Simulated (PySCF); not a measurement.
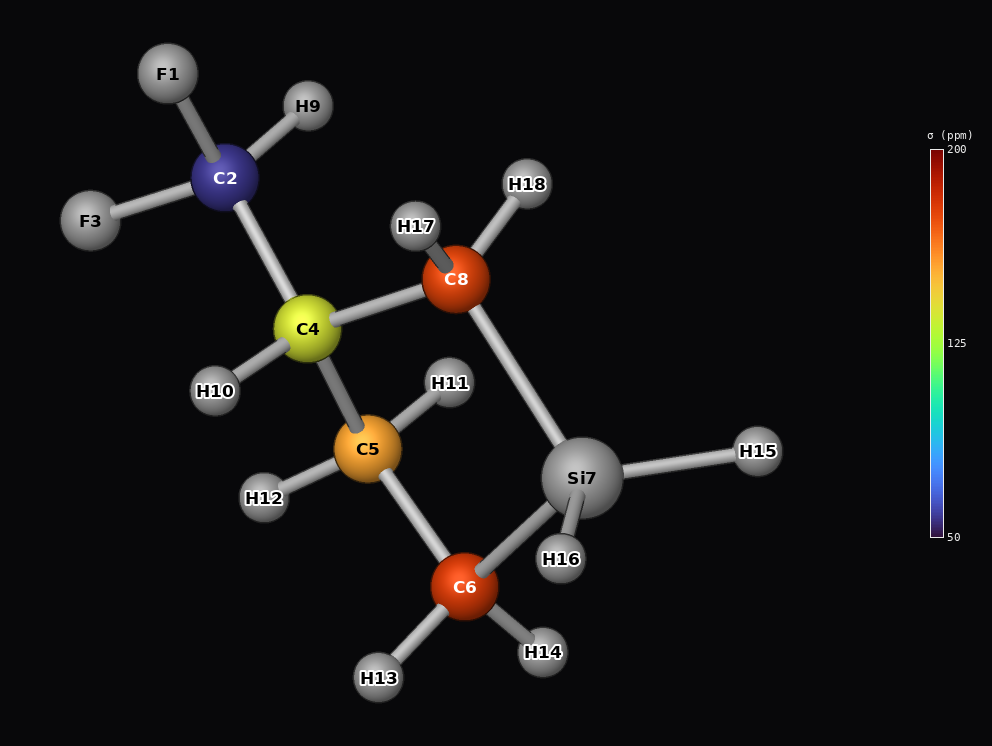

Atoms are coloured by their isotropic NMR shieldings (C only, the others grey). The geometry was computed by an optimisation with GFN2-xTB. No frequency run is at hand to confirm it as a minimum. Properties computed with GIAO PBE0/pcSseg-1 NMR shielding, non-relativistic, gas phase (PySCF 2.14.0).

**Which C atom is the most shielded (lowest chemical shift)?**

C6 (177.5 ppm).

**Which C atom is the least shielded (highest chemical shift)?**

C2 (58.0 ppm).

**How wide is the range of C shifts?**

119.5 ppm.

List the isotropic NMR shieldings of the C atoms.

```tsv
atom	σ (ppm)
C2	58.0
C4	136.9
C5	154.3
C6	177.5
C8	175.3
```

The geometry is semi-empirical. Around Si such bond lengths and angles can be off by a tenth of an ångström or more and by several degrees, and values that hang on the shape move with them.

Cost: the PBE0/pcSseg-1 NMR shielding run behind this (18 atoms in its input) took 92 s (wall time) on one thread (processor not recorded).
